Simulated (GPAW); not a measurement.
P (puckered monolayer), treated twice.

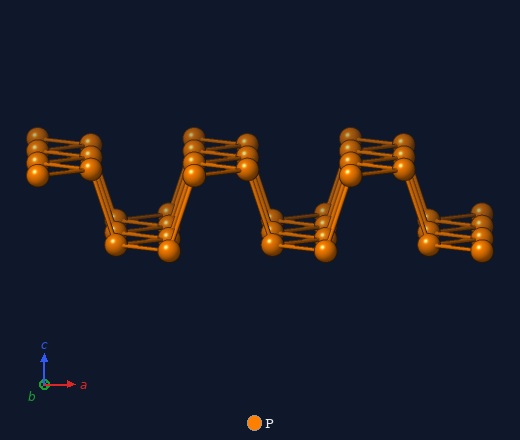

The structure (phosphorus orange). 3×3×1 cells are drawn. Some periodic images of atoms are drawn too.

The cell holds 4 atoms: 4 P. Cell: a = 4.363 Å, b = 3.278 Å, c = 13.000 Å, α = 90.0°, β = 90.0°, γ = 90.0°. Vacuum lies along c.

```xyz
4
Lattice="4.3628 0.0000 0.0000 0.0000 3.2780 0.0000 0.0000 0.0000 13.0000" Properties=species:S:1:pos:R:3
P     0.3505    0.0000    7.5577
P     1.8308    1.6390    7.5577
P     2.5319    1.6390    5.4423
P     4.0122    0.0000    5.4423
```

The structure was relaxed with LDA. The runs that relaxed it are not among those shown.

The first (GPAW, one-shot HSE06 on LDA, PAW, 6×8×1 mesh, static) moved the gap on the mesh from 0.58 eV to 1.24 eV.

Q: What gap does the second give (GPAW, G0W0 on LDA, extrapolated in the cutoff, PAW, 6×8×1 mesh, screening to 80 eV, full frequency, Hilbert transform)?

1.56 eV, that is +0.32 eV from the first. The hybrid holds a fixed share of exchange, while G0W0 computes the screening of this system.

These stock PAW sets were not made for GW.

In the G0W0, extrapolated in the cutoff run levels were corrected at 1 k point alone, so a gap called «on the mesh» is the least over those, and an edge elsewhere would be missed.

Wall times in the study that this comes from, which may hold more runs than are used here (GPAW, P, 4 atoms, cutoff 450 eV), all on 16 MPI ranks of Arm Neoverse V2, shared host:

| run | level | k-mesh | bands | screening cutoff | frequencies | wall time |
| --- | --- | --- | --- | --- | --- | --- |
| SCF | LDA | 8×10×1 | – | – | – | 6.1 s |
| states at fixed density | LDA | 6×8×1 | 312 | – | – | 2.5 min |
| hybrid levels | HSE06 on LDA | 6×8×1 | – | – | – | 2.9 s |
| G0W0 | LDA | 6×8×1 | – | 80 eV | full frequency | 4.2 min |

Each time is that of one step. Some steps read the files of earlier runs, which need not all be listed here.

[Paths, hosts, dates, memory and timing lines, banners, echoed tables and standing remarks are left out of the program output.]

[Logs are printed without paths, hosts, clocks, repeated set-up lines and the standing remarks that a program may print on its own settings, such as how far it seeks lower states.]

[Runs of the session that timed out or met a known fault of the program may be left out.]

[Hosts, paths, dates, database ids (printed as entryN), source tags and the programs' standing remarks are cut or masked in the printed files.]
